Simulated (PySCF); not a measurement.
## Electronic structure of C7H11F3O (SMILES C=C(OC(F)(F)F)C(C)(C)C) in real space

```xyz
22

C     0.7142    1.4529   -1.0648
C     0.4925    0.4519   -0.2342
O     1.4820   -0.0744    0.6290
C     2.6920    0.4319    0.6579
F     3.4158   -0.2405    1.5523
F     3.3620    0.3535   -0.5066
F     2.7505    1.7272    1.0192
C    -0.7996   -0.3112   -0.0281
C    -1.2334   -0.1381    1.4336
C    -1.9056    0.2008   -0.9504
C    -0.5409   -1.7947   -0.3216
H    -0.0688    1.8159   -1.7004
H     1.6605    1.9545   -1.1574
H    -1.3953    0.9134    1.6598
H    -2.1604   -0.6770    1.6115
H    -0.4727   -0.5254    2.1052
H    -1.6253    0.0862   -1.9941
H    -2.1265    1.2464   -0.7533
H    -2.8107   -0.3757   -0.7767
H    -0.2326   -1.9280   -1.3562
H     0.2401   -2.1809    0.3270
H    -1.4480   -2.3693   -0.1526
```

Geometry: GFN2-xTB.

Theory: PBE0/pcSseg-1, SCF density, gas phase, non-relativistic (PySCF 2.14.0).

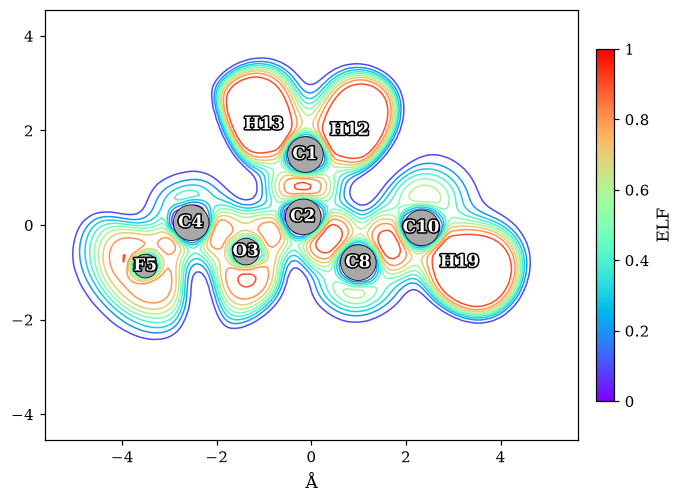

Figure 1. ELF on the plane of atoms C2, C1 and H12. Grey discs cover the atomic cores.

Read the bonding off the picture.

Answer. The section cuts through C, O, F and H sites. C–O (1.31 Å): the ELF peaks at about 0.90 between the atoms, as expected for a polar covalent bond. C–C (1.32 Å): the ELF peaks at about 0.90 between the atoms; a multiple bond. C–F (1.33 Å): the ELF peaks at about 0.85 between the atoms: a polar covalent bond. C–H (1.07 Å): the ELF climbs to about 1 towards the hydrogen, as it does in any bond to H (an ordinary covalent bond to hydrogen). C–O (1.41 Å): the ELF peaks at about 0.90 between the atoms; a polar covalent bond. The ELF also peaks beside F5 and O3, away from the bonds: lone-pair regions.

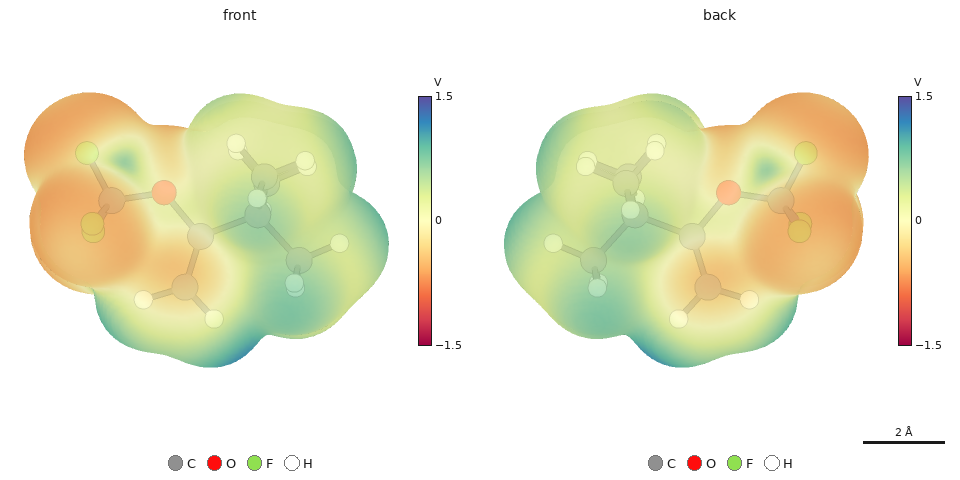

Figure 2. The electrostatic potential painted on the density surface at 0.002 e/bohr³, seen from the front and from behind; red is negative and blue positive.

Where is the surface potential most negative and most positive?

Answer. The most negative region (about −0.6 V, or −14 kcal/mol for a unit charge) lies over F5, F6 and F7, the most positive (about +1.1 V, or +25 kcal/mol for a unit charge) over H12.

Time and hardware: the PBE0/pcSseg-1 NMR shielding run behind this (22 atoms in its input) took 70 s on one thread of Arm Neoverse V1, with a peak memory of 1.2 GiB. The host was shared with other jobs, which can slow a run.
